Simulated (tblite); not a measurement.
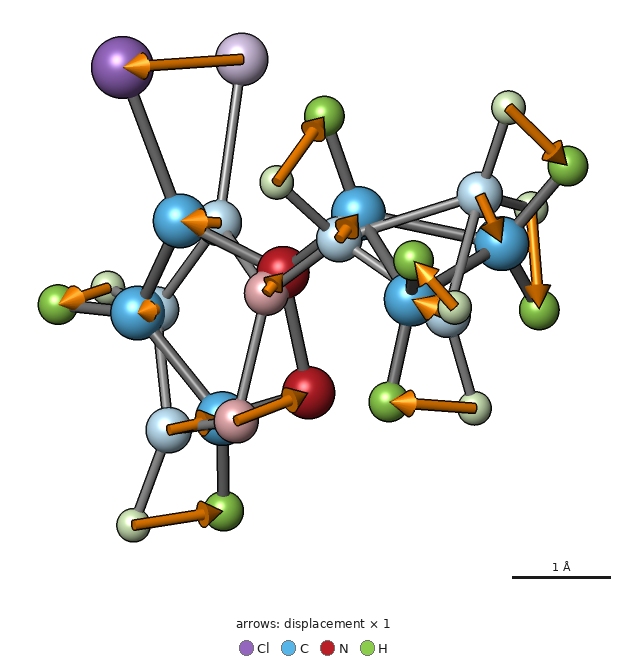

This is a relaxation of C₆H₇ClN₂. The starting structure is drawn faded, the final one solid; orange arrows show the displacements, at their true length. The two geometries are superimposed by the best rigid fit.

The picture is a ball-and-stick view, seen from a free direction.

Theory: GFN2-xTB geometry optimisation, gas phase (tblite). 

Describe the change and its energy.

The energy falls by 0.180 eV in 114 geometry steps. The largest move after the best rigid fit is that of the Cl atom, 1.43 Å. By element the largest moves are Cl 1.43 Å, H 1.06 Å, N 0.92 Å, C 0.62 Å. Near-neighbour distances that change, for instance: C–N 1.477 → 1.421 Å, N–N 1.346 → 1.330 Å, C–N 1.334 → 1.319 Å, C–C 1.413 → 1.399 Å. Bond angles that change, for instance: C–C–H 116.1° → 119.7°, N–C–C 121.7° → 118.3°, C–C–H 119.5° → 116.5°. Among other motions, torsion angles change about C–N by about 70°.

Run time: the GFN2-xTB geometry optimisation behind this (16 atoms in its input) took 0.91 s of wall time on one thread of Arm Neoverse V1, with a peak memory of 0.18 GiB. The host was shared with other jobs.
